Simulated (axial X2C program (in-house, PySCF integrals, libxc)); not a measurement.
# Relativistic diatomic calculation for AtH⁻

System: AtH⁻, single determinant with Ω = 1/2.
Method: PBE50, two-component X2C with atomic mean-field Coulomb and Gaunt terms, At dyall-av3z, H dyall-av3z (cores contracted) (axial X2C program (in-house, PySCF integrals, libxc)).

Input:
```
{"zs": [85, 1], "q": -1, "bas": ["dyall-av3z", "dyall-av3z"], "levels": ["PBE0", "HF", "PBE50", "M06"], "cc": false, "r0": 1.79, "npts": 10, "nst": 2, "ntry": 6}
```

The line is the task of a batch: nuclear charges, charge, bases, the levels to run, a first guess of the distance and further settings. This report covers PBE50 with spin-orbit coupling. The log is that of the reference distance 2.321 Å.

Hardware: 1 thread of Arm Neoverse N1, 90 GiB of memory available, shared host.

Launched within a batch (the task file carries these settings):
```bash
python <driver script> task.json out
```

The program's output:
```
two-component X2C + atomic mean field  PBE50
basis functions 181  fitting functions 1008  grid points 5077
iter        total energy     max residual
   1     -22884.945451115     3.38e-01
   2     -22884.949288714     3.65e-03
   3     -22884.949386658     3.61e-03
   4     -22884.949488807     5.09e-04
   5     -22884.949503495     3.55e-04
   6     -22884.949511344     1.85e-04
   7     -22884.949513043     9.92e-05
   8     -22884.949513511     2.21e-05
   9     -22884.949513535     5.41e-06
  10     -22884.949513537     1.67e-06
  11     -22884.949513537     4.23e-07
converged
one-electron -31266.93540369  Coulomb 8806.88090657  exact exchange -207.65354259  xc functional -213.65040996  nuclear repulsion 19.37960488  atomic mean-field constant -22.97066875
```

The points of the curve:

```csv
R (Å),E (hartree),"dipole (D; origin at the first atom, positive when the second is positive)",highest filled (eV),lowest empty (eV)
2.019,−22884.945627,−2.23,0.28,3.26
2.112,−22884.947594,−2.38,0.02,3.26
2.182,−22884.948587,−2.46,−0.19,3.25
2.251,−22884.949210,−2.52,−0.38,3.23
2.321,−22884.949514,−2.57,−0.56,3.20
2.402,−22884.949538,−2.59,−0.76,3.15
2.483,−22884.949286,−2.59,−0.93,3.10
2.588,−22884.948674,−2.55,−1.11,3.03
2.716,−22884.947657,−2.46,−1.27,2.93
2.901,−22884.945982,−2.25,−1.40,2.78
```

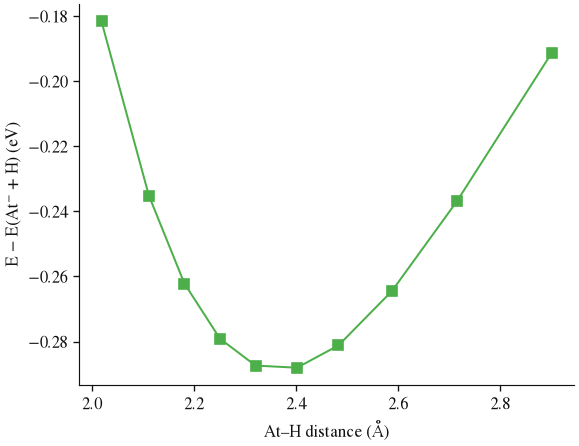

*Energy at 10 bond lengths, for one set of occupations held fixed; the line joins the points.*

A polynomial of degree 6 through 9 points gives rₑ = 2.367 Å, ωₑ = 589.4 cm⁻¹, ωₑxₑ = 30 cm⁻¹ and Bₑ = 3.000 cm⁻¹. The minimum lies 0.29 eV below At⁻ + H, each computed as one determinant at the same level.

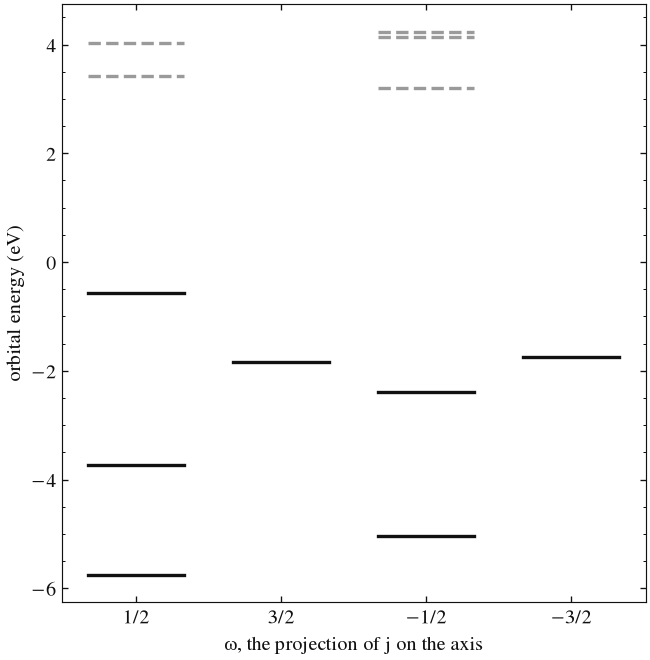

*Orbital energies near the frontier at 2.32 Å, filled (solid) and empty (dashed).*

The highest filled spinor (1/2; 52 % At p, 22 % H s) lies at −0.56 eV, the lowest empty one (−1/2; 79 % H s, 8 % At p) at 3.20 eV.

Key numbers:

```
                 quantity                                      value
                  outcome  converged; a filled level lies above zero
           bond length rₑ                                    2.367 Å
                       ωₑ                                 589.4 cm⁻¹
    energy at the minimum                       −22884.94957 hartree
depth below the fragments                                    0.29 eV
                wall time                                       15 s
              peak memory                                   0.36 GiB
```

Notes:

The highest filled level (PBE50, up to 0.28 eV) lies above zero. That is common for anions, where the functional's self-interaction leaves the outer electrons unbound; only the finite basis holds them, so such levels depend on it.
